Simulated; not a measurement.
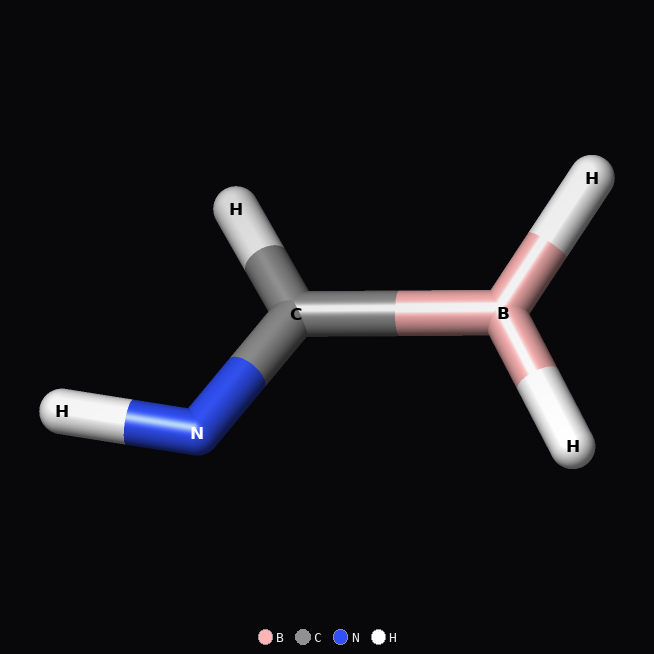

Computed geometry: PBE-D4/def2-SVP optimisation. No frequency run is at hand to confirm it as a minimum. Properties computed with RKS PBE-D4/def2-SVP.

Q: Give the dipole moment at this level.

A: 1.88 D.

Q: Give the dispersion correction at this level.

A: −7.9 kJ/mol.

Cost: the run behind this (7 atoms in its input) took 7.5 s of wall time on 2 threads of Arm Neoverse V2. The host was shared, and the program was a development build.
